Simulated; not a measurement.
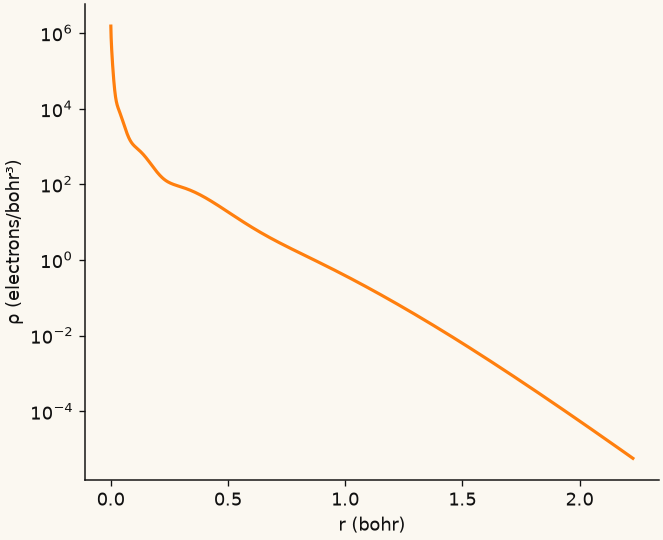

System: the Po²⁰⁺ ion, configuration [Kr] 4d10 4f14 5s2 5p2 (open shells shared over both j by 2j + 1). All numbers are computed, not measured: Dirac Kohn-Sham, HCTH/407, spin-unpolarised, spherical densities, point nucleus (the in-house radial solver).

The plot shows the electron density ρ(r) on a logarithmic scale.

Describe it and give its main numbers.

Answer. The density falls from 1.5×10⁶ electrons/bohr³ at the inner end (r = 0.00060 bohr) to 0.001 at r = 1.70 bohr, a common measure of the size of an atom or ion. The steps in the slope mark the shells; the radial density has its minima at 0.021, 0.085 and 0.24 bohr.

Timing: the run behind this took 0.15 s of wall time on one thread (processor not recorded).
